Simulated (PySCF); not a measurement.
C₃H₁₂N₂OSi

```yaml
atoms:
  - { symbol: C, position_ang: [-2.8115, 0.2818, 0.0463] }
  - { symbol: C, position_ang: [-1.7540, -0.2752, -0.9061] }
  - { symbol: N, position_ang: [-0.7365, -1.0529, -0.2437] }
  - { symbol: Si, position_ang: [0.6091, -0.3706, 0.5885] }
  - { symbol: O, position_ang: [1.4871, -1.5623, 1.2638] }
  - { symbol: N, position_ang: [1.5260, 0.4153, -0.6388] }
  - { symbol: C, position_ang: [2.8200, 0.9966, -0.3722] }
  - { symbol: H, position_ang: [-2.3404, 0.9232, 0.7866] }
  - { symbol: H, position_ang: [-3.3164, -0.5299, 0.5661] }
  - { symbol: H, position_ang: [-3.5527, 0.8567, -0.5036] }
  - { symbol: H, position_ang: [-1.2595, 0.5500, -1.4212] }
  - { symbol: H, position_ang: [-2.2413, -0.9016, -1.6634] }
  - { symbol: H, position_ang: [-1.1452, -1.8544, 0.2146] }
  - { symbol: H, position_ang: [0.3293, 0.4249, 1.7881] }
  - { symbol: H, position_ang: [1.8480, -2.2430, 0.7022] }
  - { symbol: H, position_ang: [1.0270, 0.9342, -1.3439] }
  - { symbol: H, position_ang: [2.7541, 2.0163, 0.0242] }
  - { symbol: H, position_ang: [3.4188, 1.0200, -1.2857] }
  - { symbol: H, position_ang: [3.3281, 0.3803, 0.3659] }
```

Geometry: GFN2-xTB.

The calculation used PySCF, PBE0/pcSseg-1, SCF density, gas phase, non-relativistic.

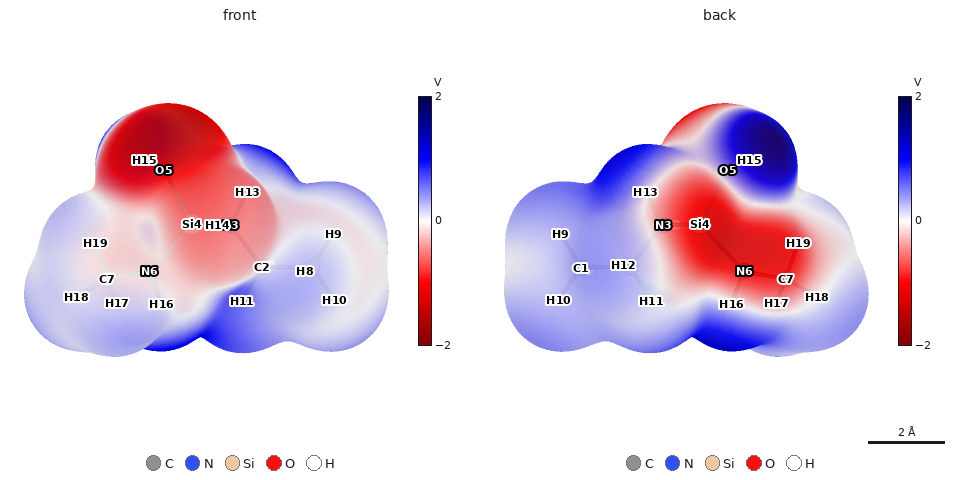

Figure 1. The molecular electrostatic potential painted on the density surface at 0.001 e/bohr³, seen from the front and from behind; red is negative and blue positive.

**Where is the surface potential most negative and most positive?**

The most negative region (about −1.5 V) lies over O5, the most positive (about +1.6 V) over H15. O5 is a likely acceptor of a hydrogen bond.

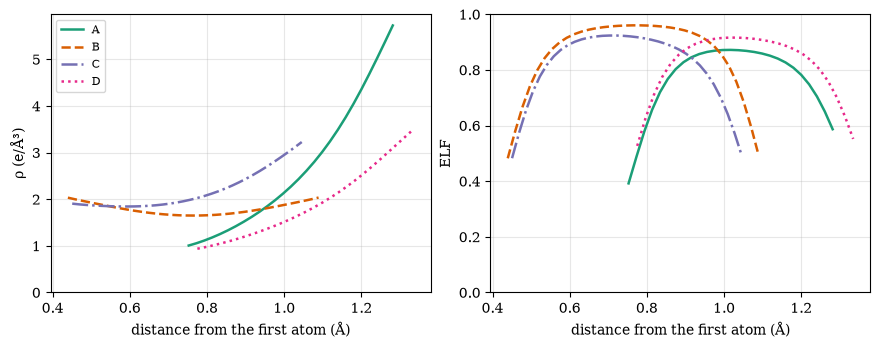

Figure 2. Total electron density and electron localisation function along straight lines between neighbouring atoms. The curves leave out the atomic cores.

**Which curve belongs to which contact (C–C, C–N, Si–N and Si–O)? The first atom named is at distance zero.**

Curve A: Si–O (1.63 Å): the density is about 1.2 e/Å³ at the midpoint; the ELF peaks at about 0.85 between the atoms (a short, strongly polar bond). Curve B: C–C (1.53 Å): the density is about 1.7 e/Å³ at the midpoint; the ELF peaks at about 0.95 between the atoms; localised, covalent bonding. Curve C: C–N (1.44 Å): ρ at the midpoint is about 1.9 e/Å³; the ELF peaks at about 0.90 between the atoms: a covalent bond. Curve D: Si–N (1.72 Å): the density is about 1.1 e/Å³ at the midpoint; the ELF peaks at about 0.90 between the atoms, as expected for a shared but strongly polarised pair.

The PBE0/pcSseg-1 NMR shielding run behind this (19 atoms in its input) took 44 s on one thread of Arm Neoverse V2, with a peak memory of 0.84 GiB. The host was shared, so the time is rough.
